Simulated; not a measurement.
# Single-point calculation of Li₂ClF

System: Li₂ClF (4 atoms in the cell).
Method: DFT, PBE, plane waves, PAW.

The structure was built on a prototype by a generator; it need not be a known phase. The geometry comes from this level: r2SCAN.

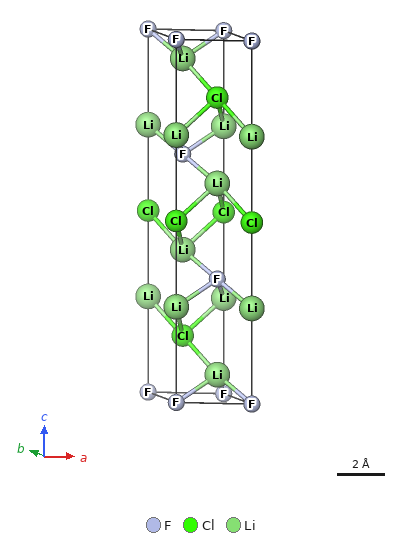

The structure as given in the input (ball-and-stick view of the cell 3 times as large as that of the calculation, set on its symmetry axes, seen slightly off an axis). Near neighbours in the crystal (not all of them lie inside the picture): F has 6 Li at 2.20 Å; Cl has 6 Li at 2.44 Å; Li has 3 Cl at 2.44 Å and 3 F at 2.20 Å.

**Input file**
```yaml
crystal:
  lattice:
    - [1.6438003696, 0.9490485858, 5.2637591322]
    - [-1.6438003696, 0.9490485858, 5.2637591322]
    - [0.0, -1.8980971717, 5.2637591322]
  atoms:
    - { symbol: F, position: [1.0, 0.0, 0.0] }
    - { symbol: Cl, position: [0.5, 0.5, 0.5] }
    - { symbol: Li, position: [0.2633593309, 0.2633593309, 0.2633593309] }
    - { symbol: Li, position: [0.7366406691, 0.7366406691, 0.7366406691] }
kpoints:
  mp_grid: { grid: [6, 6, 6] }
hamiltonian:
  xc: pbe
scf:
  occupations: { method: fixed }
  n_extra_bands: 5
  max_iter: 97
output:
  forces: true
  stress: true
  eigenvalues: true
total_charge: 0.1
```

Launch command:
```bash
dft run input.yaml --threads 4 --pin off --max-ram 3686MiB --backend cpu --events-out ev --progress --plain --runs-dir out
```

**What the program printed**
```
Error: inconsistent input (total_charge, scf.occupations.method): 0.1 gives a fractional electron count (19.900) which fixed/explicit occupations and the σ = 0 step fill (a smearing width below the step floor) cannot realise — use a smearing method with a finite width, such as fermi_dirac, or give a charge that leaves a whole count
```

**Outcome**

```json
{"quantity": "outcome", "value": "refused by the program"}
{"quantity": "space group (tolerance 0.01 Å)", "value": "R-3m (166)"}
{"quantity": "hardware", "value": "4 threads of Arm Neoverse V2, 24 GiB of memory available, shared host"}
```

**Diagnosis**

Some settings of this run were drawn to be unusual or wrong. The program refused the input: “inconsistent input (total_charge, scf.occupations.method): 0.1 gives a fractional electron count (19.900) which fixed/explicit occupations and the σ = 0 step fill (a smearing width below the step floor) cannot realise — use a smearing method with a finite width, such as fermi_dirac, or give a charge that leaves a whole count”

Timing: the run behind this (4 atoms in its input) lasted 0.03 s of wall time on 4 threads of Arm Neoverse V2. The machine was shared, so the time is rough. The program was a development build.
